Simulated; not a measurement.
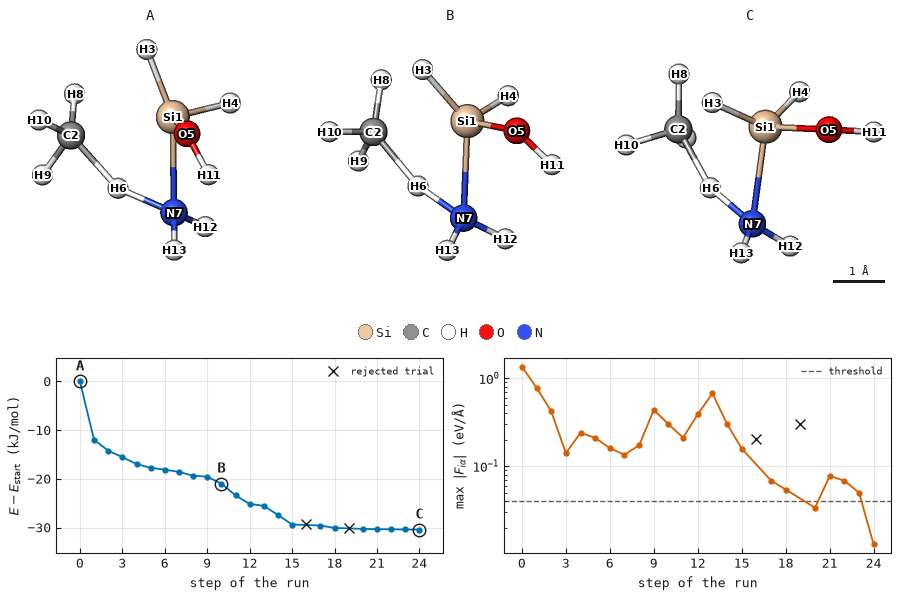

Frames of a constrained relaxation of CH$_{9}$NOSi, marked on the history of the run. The picture is a ball-and-stick view, seen at a tilt.

The reaction that was planned forms Si1–N7, C2–H6 and breaks Si1–C2, H6–N7 (atoms numbered from 1 in input order).

The calculation used RKS PBE0-D4/def2-SVP.

The input:
```yaml
crystal:
  periodic: [false, false, false]
  atoms:
    - {symbol: Si, position_ang: [0.125500, 0.857700, 0.462000]}
    - {symbol: C, position_ang: [-0.240500, -1.357800, 0.776700]}
    - {symbol: H, position_ang: [0.569900, 0.880000, 1.864500]}
    - {symbol: H, position_ang: [-1.049000, 1.737200, 0.458500]}
    - {symbol: O, position_ang: [1.559800, 1.440800, -0.051600]}
    - {symbol: H, position_ang: [-0.413300, -0.801500, -0.498200]}
    - {symbol: N, position_ang: [-0.413900, 0.150600, -1.304600]}
    - {symbol: H, position_ang: [-0.945000, -1.237500, 1.592000]}
    - {symbol: H, position_ang: [-0.577200, -2.253500, 0.236200]}
    - {symbol: H, position_ang: [0.725800, -1.619600, 1.193000]}
    - {symbol: H, position_ang: [1.708500, 1.658300, -0.968100]}
    - {symbol: H, position_ang: [-1.307200, 0.427800, -1.695500]}
    - {symbol: H, position_ang: [0.256700, 0.117600, -2.065000]}
basis:
  gaussian: {orbitals: def2-SVP}
hamiltonian: {xc: pbe0, dispersion: d4}
relax: {f_tol: 0.04, max_steps: 150, escape_saddle: false, constraints: [{distance: [0, 6]}, {distance: [1, 5]}, {distance: [0, 1]}, {distance: [5, 6]}]}
```

Run as
```bash
dft run in.yaml --threads 4 --pin off --events-out ev --progress --plain --max-ram 9574MiB
```

What happens along the run?

Answer. Over 22 accepted moves (24 points after the start) the energy falls by 30.4 kJ/mol. Largest force component left free by the constraints: 1.4 eV/Å at the start, 0.013 eV/Å at the end. The line search rejected the trial steps at points 16, 19 of the run, counted from 0. The forces were under the threshold at step 20 (counted from 0), but the run went on from there. The largest move after the best rigid fit is that of H11, 1.77 Å. By element the largest moves are H 1.77 Å, O 0.87 Å, N 0.62 Å, C 0.35 Å, Si 0.32 Å. Among the contacts that change: Si1–O5 1.631 → 1.695 Å, Si1–H4 1.467 → 1.495 Å, C2–H10 1.084 → 1.106 Å, C2–H8 1.084 → 1.102 Å. Among the angles between lasting bonds that change: H3–Si1–N7 159.9° → 110.2°, H6–C2–H10 123.7° → 96.4°, H3–Si1–H4 103.6° → 130.6°. Among other motions, groups turn about Si1–N7 by about 50°. From step 0 to 10: H11 moves most (0.98 Å), energy −21.0 kJ/mol. From step 10 to 24: H11 moves most (0.90 Å), energy −9.46 kJ/mol.

Cost: the PBE0-D4/def2-SVP run behind this (13 atoms in its input) needed 1.7 min of wall time on 4 threads of Intel Xeon at 2.5 GHz. The host was shared with other jobs. The program was a development build.
